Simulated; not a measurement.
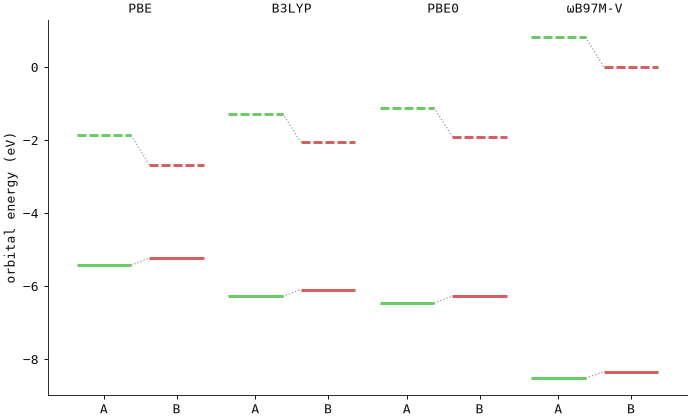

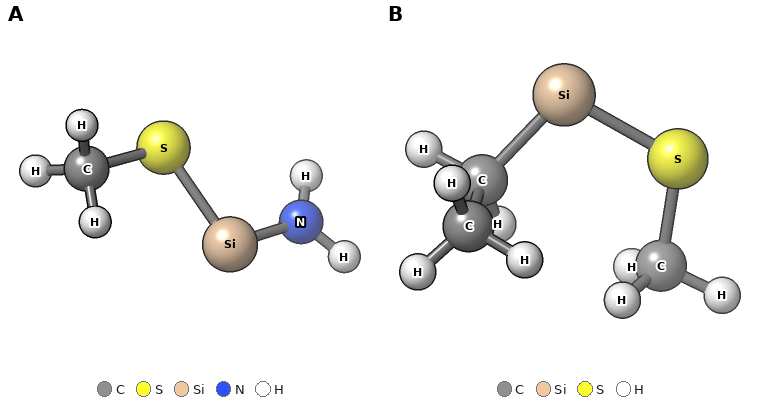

One change: A, CH₅NSSi (SMILES CS[Si]N), becomes B, C₃H₈SSi (SMILES CC[Si]SC). NH₂ on Si is replaced by C₂H₅. HOMO (solid) and LUMO (dashed) computed in def2-TZVPP at PBE0-D4/def2-TZVP geometries, both minima by their frequencies, gas phase. Empty levels above zero depend strongly on the basis.

What does the change do to HOMO and LUMO?

PBE: the HOMO rises by 0.19 eV, the LUMO falls by 0.80 eV, and the separation goes from 3.55 to 2.55 eV. B3LYP: the HOMO rises by 0.19 eV, the LUMO falls by 0.79 eV, and the separation goes from 5.01 to 4.03 eV. PBE0: the HOMO rises by 0.20 eV, the LUMO falls by 0.79 eV, and the separation goes from 5.36 to 4.36 eV. ωB97M-V: the HOMO rises by 0.17 eV, the LUMO falls by 0.81 eV, and the separation goes from 9.33 to 8.35 eV.

Do the functionals agree on the effect?

They agree on the direction for both levels; the HOMO shift lies between 0.17 and 0.20 eV and the LUMO shift between −0.81 and −0.79 eV, while the separations themselves differ by up to 5.8 eV between functionals.

Caveats: one conformer of each flexible molecule.
